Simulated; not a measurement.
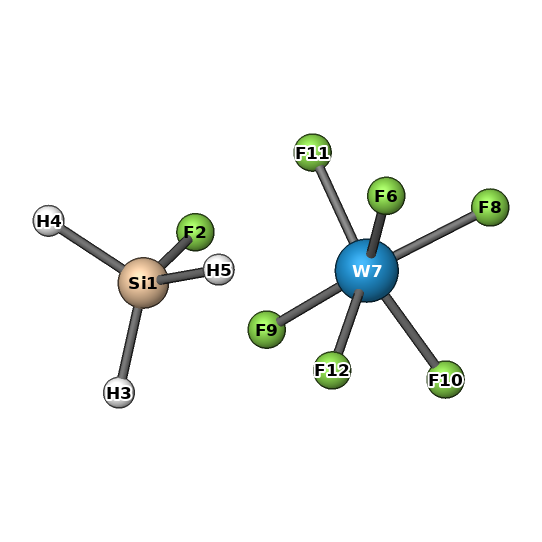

The questions are on Mulliken charges. Charge 0, singlet. The computed structure is the end point of a PBE-D4/def2-SVP optimisation. No frequency run is at hand to confirm it as a minimum. Properties computed with RKS PBE-D4/def2-SVP, core potentials on W.

List the Mulliken charges.

```json
{"atom": "Si1", "value (e)": "0.57"}
{"atom": "F2", "value (e)": "−0.33"}
{"atom": "H3", "value (e)": "−0.04"}
{"atom": "H4", "value (e)": "−0.05"}
{"atom": "H5", "value (e)": "−0.04"}
{"atom": "F6", "value (e)": "−0.24"}
{"atom": "W7", "value (e)": "1.31"}
{"atom": "F8", "value (e)": "−0.22"}
{"atom": "F9", "value (e)": "−0.23"}
{"atom": "F10", "value (e)": "−0.22"}
{"atom": "F11", "value (e)": "−0.23"}
{"atom": "F12", "value (e)": "−0.27"}
```

Mulliken values depend strongly on the basis set and can even reverse the polarity of a bond.

Time and hardware: the run behind this (12 atoms in its input) took 20 s of wall time on one NVIDIA H100 GPU, with 4 threads (processor not recorded). The GPU was shared, and the program was a development build.
